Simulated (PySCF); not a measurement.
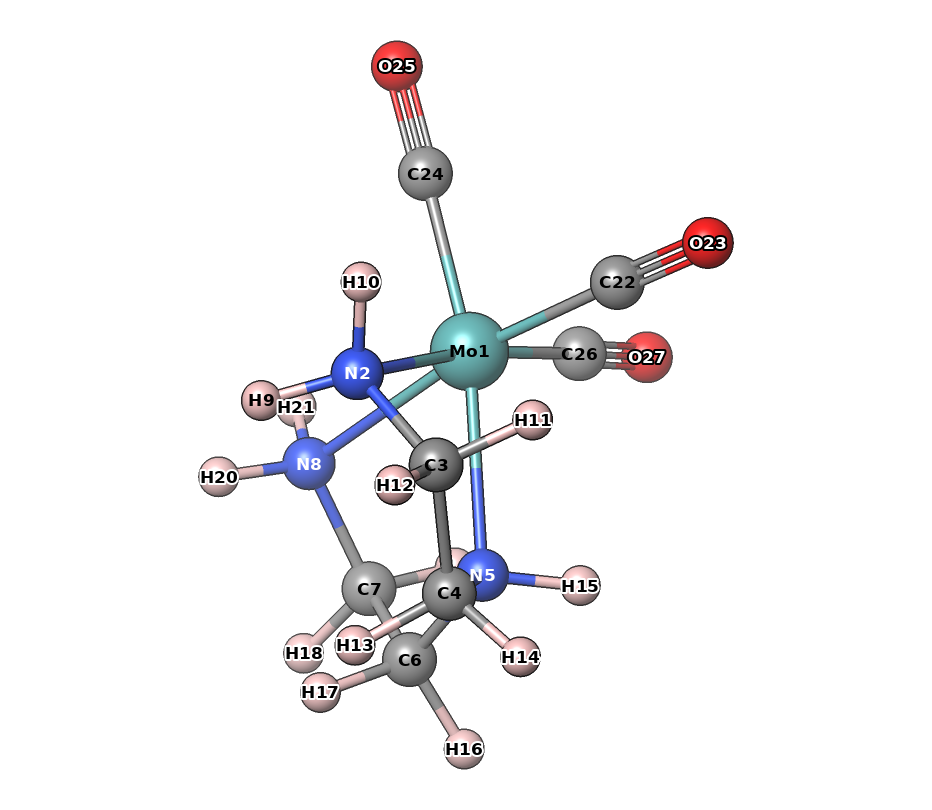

N5 lies behind C4. The molecule seen a little off the C4–N5 bond, C4 in front. Distant atoms are faded towards the background colour. The species is neutral and a spin singlet. Computed geometry: PBE0-D3(BJ)/def2-SVP optimisation. No frequency run is at hand to confirm it as a minimum.

What is the torsion angle C3–C4–N5–Mo1? The sign is positive where the front bond must turn clockwise to cover the back bond.

Answer. −9°, synperiplanar (eclipsed). The bonds about C4–N5 are eclipsed.

Time and hardware: the PBE0-D3(BJ)/def2-SVP geometry optimisation behind this (27 atoms in its input) took 5.3 min on 2 threads of Intel Xeon 6975P-C, with a peak memory of 2.1 GiB. The host was shared with other jobs.
